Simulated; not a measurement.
Input file:

```
crystal:
  lattice:
    - [11.4570993991, 0.0, 0.0]
    - [0.0, 11.4570993991, 0.0]
    - [0.0, 0.0, 11.5438057567]
  atoms:
    - { symbol: Sn, position: [0.0, 0.0, 0.0] }
    - { symbol: Ge, position: [0.0, 0.0, 0.5] }
    - { symbol: Ge, position: [0.0, 0.5, 0.0] }
    - { symbol: Ge, position: [0.0, 0.5, 0.5] }
    - { symbol: Sn, position: [0.5, 0.0, 0.0] }
    - { symbol: Ge, position: [0.5, 0.0, 0.5] }
    - { symbol: Ge, position: [0.5, 0.5, 0.0] }
    - { symbol: Ge, position: [0.5, 0.5, 0.5] }
    - { symbol: Ge, position: [0.0, 0.25, 0.25] }
    - { symbol: Ge, position: [0.0, 0.25, 0.75] }
    - { symbol: Ge, position: [0.0, 0.75, 0.25] }
    - { symbol: Ge, position: [0.0, 0.75, 0.75] }
    - { symbol: Ge, position: [0.5, 0.25, 0.25] }
    - { symbol: Ge, position: [0.5, 0.25, 0.75] }
    - { symbol: Ge, position: [0.5, 0.75, 0.25] }
    - { symbol: Ge, position: [0.5, 0.75, 0.75] }
    - { symbol: Ge, position: [0.25, 0.0, 0.25] }
    - { symbol: Ge, position: [0.25, 0.0, 0.75] }
    - { symbol: Ge, position: [0.25, 0.5, 0.25] }
    - { symbol: Ge, position: [0.25, 0.5, 0.75] }
    - { symbol: Ge, position: [0.75, 0.0, 0.25] }
    - { symbol: Ge, position: [0.75, 0.0, 0.75] }
    - { symbol: Ge, position: [0.75, 0.5, 0.25] }
    - { symbol: Ge, position: [0.75, 0.5, 0.75] }
    - { symbol: Ge, position: [0.25, 0.25, 0.0] }
    - { symbol: Ge, position: [0.25, 0.25, 0.5] }
    - { symbol: Ge, position: [0.25, 0.75, 0.0] }
    - { symbol: Ge, position: [0.25, 0.75, 0.5] }
    - { symbol: Ge, position: [0.75, 0.25, 0.0] }
    - { symbol: Ge, position: [0.75, 0.25, 0.5] }
    - { symbol: Ge, position: [0.75, 0.75, 0.0] }
    - { symbol: Ge, position: [0.75, 0.75, 0.5] }
    - { symbol: Ge, position: [0.125, 0.125, 0.125] }
    - { symbol: Ge, position: [0.125, 0.125, 0.625] }
    - { symbol: Ge, position: [0.125, 0.625, 0.125] }
    - { symbol: Ge, position: [0.125, 0.625, 0.625] }
    - { symbol: Ge, position: [0.625, 0.125, 0.125] }
    - { symbol: Ge, position: [0.625, 0.125, 0.625] }
    - { symbol: Ge, position: [0.625, 0.625, 0.125] }
    - { symbol: Ge, position: [0.625, 0.625, 0.625] }
    - { symbol: Ge, position: [0.125, 0.375, 0.375] }
    - { symbol: Ge, position: [0.125, 0.375, 0.875] }
    - { symbol: Sn, position: [0.125, 0.875, 0.375] }
    - { symbol: Ge, position: [0.125, 0.875, 0.875] }
    - { symbol: Ge, position: [0.625, 0.375, 0.375] }
    - { symbol: Ge, position: [0.625, 0.375, 0.875] }
    - { symbol: Ge, position: [0.625, 0.875, 0.375] }
    - { symbol: Ge, position: [0.625, 0.875, 0.875] }
    - { symbol: Ge, position: [0.375, 0.125, 0.375] }
    - { symbol: Sn, position: [0.375, 0.125, 0.875] }
    - { symbol: Sn, position: [0.375, 0.625, 0.375] }
    - { symbol: Ge, position: [0.375, 0.625, 0.875] }
    - { symbol: Ge, position: [0.875, 0.125, 0.375] }
    - { symbol: Ge, position: [0.875, 0.125, 0.875] }
    - { symbol: Ge, position: [0.875, 0.625, 0.375] }
    - { symbol: Ge, position: [0.875, 0.625, 0.875] }
    - { symbol: Sn, position: [0.375, 0.375, 0.125] }
    - { symbol: Ge, position: [0.375, 0.375, 0.625] }
    - { symbol: Ge, position: [0.375, 0.875, 0.125] }
    - { symbol: Ge, position: [0.375, 0.875, 0.625] }
    - { symbol: Ge, position: [0.875, 0.375, 0.125] }
    - { symbol: Ge, position: [0.875, 0.375, 0.625] }
    - { symbol: Ge, position: [0.875, 0.875, 0.125] }
    - { symbol: Ge, position: [0.875, 0.875, 0.625] }
scf:
  occupations: { method: gaussian, width: 0.05 }
output:
  forces: true
  stress: true
  eigenvalues: true
  write_density: true
  write_potential: true
  elf: true
  volumetric_format: npy
hamiltonian:
  xc: r2scan
kpoints:
  mp_grid: { grid: [3, 3, 3] }
relax:
  f_tol: 0.003
  cell: { stress_tol: 0.02, fix: [a, b, angles] }
```

Launched as:

```sh
dft run input.yaml --threads 16 --pin off --max-ram 24576MiB --backend cpu --events-out ev --progress --plain --runs-dir out
```

Below, planes, directions and counts refer to the conventional cell (a = 11.46 Å, b = 11.46 Å, c = 11.58 Å, α = 90.00°, β = 90.00°, γ = 90.00°).

The fields are those of the run's last geometry, not of the input's.

Space group P1.

Method: DFT r2SCAN, scalar-relativistic, plane waves, PAW.

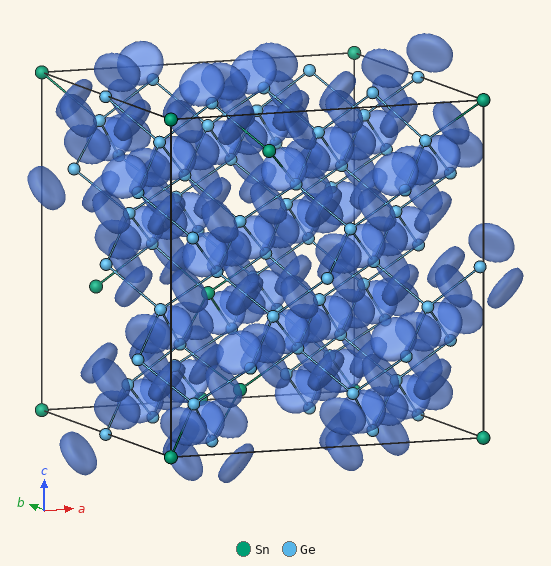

Sn3Ge29. Isosurface of the electron localisation function at 0.6 (blue), seen slightly off an axis. Only the valence region is drawn (cores and ρ < 0.01 e/Å³ removed). Sticks mark near contacts.

### Describe the localisation domains.

At this value the surface marks out 105 regions between bonded Ge–Ge atoms (shared pairs), 22 regions between bonded Ge–Sn atoms (shared pairs) and one region between bonded Sn–Sn atoms (shared pairs), counted in one cell of 64 atoms. Regions shared between cells count once.

Values along some short contacts:
Ge–Ge (2.43 Å): the ELF peaks at about 0.80 between the atoms; a shared electron pair. Sn–Ge (2.58 Å): the ELF peaks at about 0.75 between the atoms.

The r2SCAN cell relaxation behind this (64 atoms in its input) took 70 min (wall time) on 16 threads of Arm Neoverse V1, with a peak memory of 17 GiB. The host was shared with other jobs. The program was a development build.
